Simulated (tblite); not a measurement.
## Run report: C3H12OSi3, frequency calculation

- system: C3H12OSi3
- method: GFN2-xTB harmonic vibrations, gas phase (tblite 0.8.0)

It belongs to a series of runs on one base structure; here: C replaced by Si.

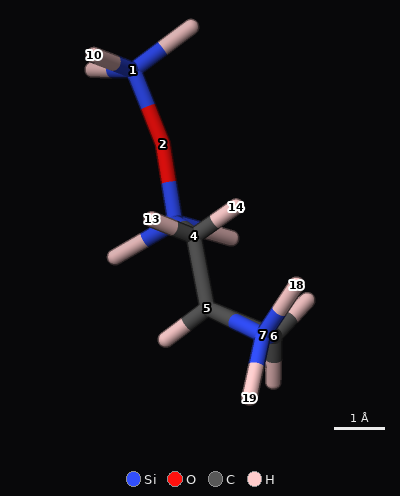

The structure (stick view, seen at an oblique angle; atoms are numbered from 1 in the order of the input). Bond lengths as drawn: C–C 1.51 to 1.53 Å, C–H 1.08 to 1.09 Å, C–Si 1.88 to 1.90 Å, H–Si 1.45 to 1.47 Å and O–Si 1.61 to 1.62 Å.

The input:
```
{"job": {"kind": "ir", "xc": "GFN2-xTB", "basis": "xTB"}, "charge": 0, "multiplicity": 1}
Si    -3.896025    -0.371500     0.474939
O     -2.428354     0.291127     0.363997
Si    -0.991080     0.882685    -0.102069
C      0.294558    -0.518121    -0.051239
C      1.670511    -0.033213    -0.445071
C      2.431980     0.816341     0.580178
Si     3.254198    -0.833251     0.205536
H     -4.144327    -0.526438     1.906481
H     -4.837344     0.551093    -0.157269
H     -3.866328    -1.659573    -0.219045
H     -1.145963     1.397337    -1.465526
H     -0.706975     1.950853     0.855352
H     -0.015895    -1.324998    -0.721678
H      0.336753    -0.951311     0.950935
H      1.684984     0.376521    -1.450731
H      2.855500     1.742029     0.215507
H      1.925940     0.959893     1.525031
H      3.127101    -1.894906     1.187854
H      4.440964    -0.845316    -0.630316
```

The first line tells a small driver script what to run in tblite; the rest is the geometry in Å.

Machine: 1 CPU thread, shared host.

Launch command:
```bash
OMP_NUM_THREADS=1 python <driver script> task.json out
```

The program's output:
```
mode    cm-1     km/mol
  1       6.5      0.79
  2      24.8      0.34
  3      33.1      0.05
  4      58.7      2.81
  5      79.3      0.20
  6     103.5      2.14
  7     193.2      5.53
  8     224.2      1.84
  9     344.0      2.91
 10     448.9      3.66
 11     461.2     28.79
 12     470.3     68.07
 13     531.5    159.68
 14     555.1      4.74
 15     597.6     47.07
 16     606.3     27.63
 17     617.8     75.65
 18     698.1     51.89
 19     726.6    149.07
 20     731.7    127.53
 21     733.9     86.01
 22     758.1     28.94
 23     764.5    234.65
 24     773.2    326.95
 25     779.6    117.62
 26     784.4    388.45
 27     788.1    237.26
 28     827.4    226.23
 29     914.1     35.39
 30     963.4     88.21
 31    1040.3      2.14
 32    1068.8     24.21
 33    1114.9    772.87
 34    1152.7     18.13
 35    1180.8      4.24
 36    1228.0     43.37
 37    1327.9      4.34
 38    1443.9      0.64
 39    1475.0      2.05
 40    2222.1    277.40
 41    2241.1    334.04
 42    2258.1    425.98
 43    2258.9    273.25
 44    2276.6    116.66
 45    2355.9    129.83
 46    2361.7    492.97
 47    2937.7     51.04
 48    2961.3     30.22
 49    2999.6     49.86
 50    3055.0     21.52
 51    3065.4     48.30
```

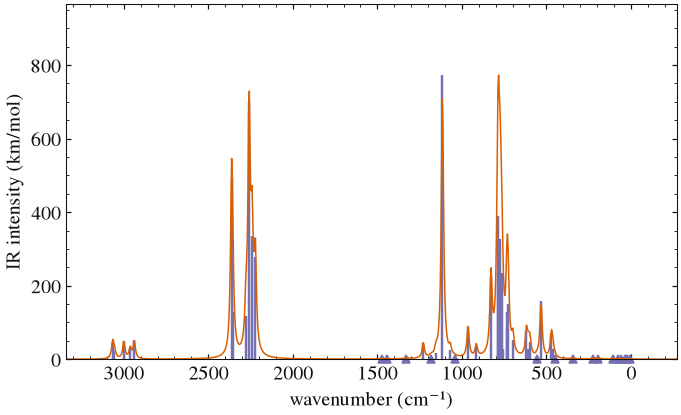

Harmonic infrared spectrum, unscaled: sticks (degenerate modes added up, dark ones marked on the axis) with a Lorentzian envelope of 16 cm⁻¹ full width, scaled to the tallest stick. 51 modes from 6 to 3065 cm⁻¹, none imaginary. The strongest line is at 1115 cm⁻¹ (773 km/mol).

Results in brief:

```json
{"quantity": "outcome", "value": "converged"}
{"quantity": "total energy", "value": "−594.5805 eV"}
{"quantity": "zero-point energy", "value": "82.3790 kcal/mol"}
{"quantity": "wall time", "value": "2.5 s"}
{"quantity": "peak memory", "value": "0.18 GiB"}
```

Hardware used: one thread of Intel Xeon at 2.5 GHz. The machine was shared with other jobs.
